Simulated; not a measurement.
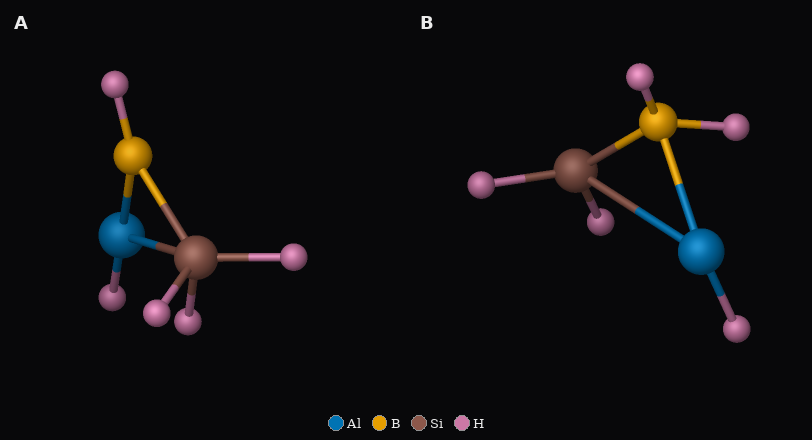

2 stationary structures of one formula. State: neutral, doublet. Geometries: PBE0-D4/def2-TZVP. Electronic energies: r2SCAN-D4/def2-TZVPP, without zero-point energy. No frequency run is at hand to confirm each as a minimum. Each is one conformer, not always the lowest.

### Which structure is the most stable?

B is lowest (C1); A lies 16.2 kJ/mol above it (Cs).

Of two timed runs behind this (r2SCAN-D4/def2-TZVPP; inputs of 8 atoms), the shorter took 9 s of wall time and the longer 9.5 s, on 2 threads of Intel Xeon Platinum 8259CL. The hosts were shared, and the program was a development build.
